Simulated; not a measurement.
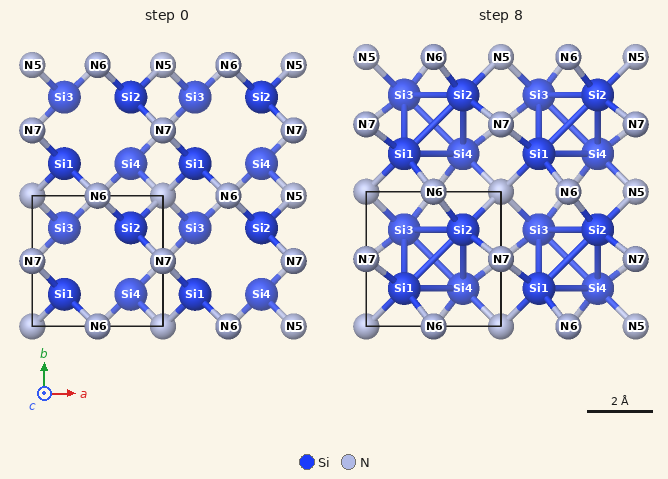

The structure of solid Si4N3 (a generated structure, set up in P-43m) (coarse preliminary run) before (left) and after (right) a relaxation, at one scale.

A ball-and-stick model of the cell of the calculation, repeated 2 × 2 × 1 with one cell outlined, seen along the c axis.

Level of theory: DFT PBE, scalar-relativistic, plane waves, PAW. (plane-wave cutoff 420 eV; k-point mesh 4 × 4 × 4; occupations gaussian; smearing width 0.1 eV; no spin polarisation; cell and atoms relaxed; force threshold 0.04 eV/Å; at most 70 steps)

Q: Summarise the run.

A: Over 6 accepted moves (8 points after the start) the energy falls by 676 meV per atom. The largest force component goes from 3.3 to 0.0026 eV/Å. Pressure: 42.68 GPa at the start and 0.05 GPa at the end. At 2 points the geometry stayed and the basis and grid were re-selected for the new cell (energy shift of 3.5 meV per atom at most each time). The largest moves relative to the cell, 0.26 Å, are those of Si1, Si2, Si3 and Si4. Si1 goes along [1 1 −1]. N stays in place. Cell: a = b = c 4.042 → 4.165 Å (+3.1 %). Volume +9.5 %. Among the contacts that change: Si1–Si2 2.808 → 3.321 Å, Si1–Si2 (another image) 2.907 → 2.570 Å, Si1–N5 1.740 → 1.893 Å. Bond angles that change, for instance: Si1–N6–Si3 107.6° → 122.6°, N5–Si4–N6 110.4° → 102.2°, Si1–N6–Si2 110.4° → 103.3°. The space group stays P-43m (No. 215).

Limits of the set-up: the k-point mesh may be coarse for a cell with partly filled bands.

Timing: the PBE cell relaxation behind this (7 atoms in its input) took 17 s on one thread of Arm Neoverse V1, with a peak memory of 0.29 GiB. The command was `dft run input.yaml --threads 1 --pin off --max-ram 2048MiB --backend cpu --events-out ev --progress --plain --runs-dir out`. The host was shared, so the time is rough. The program was a development build.
